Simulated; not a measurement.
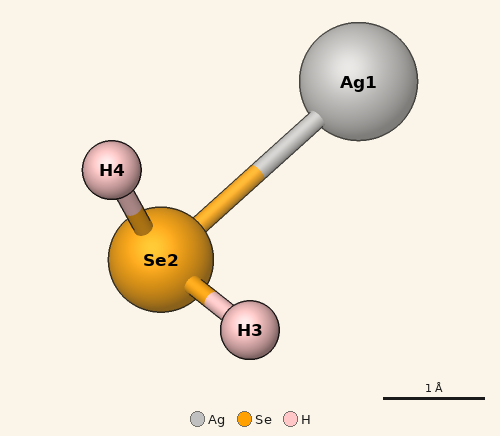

(Drawn from a calculation with the program.)

Orthographic view. Depth is shown by fading: the farther an atom, the more it takes the colour of the background. State: charge +1, singlet. Geometry: a pair of rigid molecules at a changed separation.

Write a Z-matrix (Å, degrees) in the order of the atom numbers, with these reference atoms: 2 to 1; 3 to 2, 1; 4 to 2, 3, 1.

```
Ag 
Se   1   2.838
H    2   1.474   1    95.9
H    2   1.474   3    91.8   1   -96.1
```

Run time: the PBE-D4/def2-TZVPPD run behind this (4 atoms in its input) needed 1.9 s (wall time) on 2 threads of Arm Neoverse V1. The host was shared with other jobs. The program was a development build.
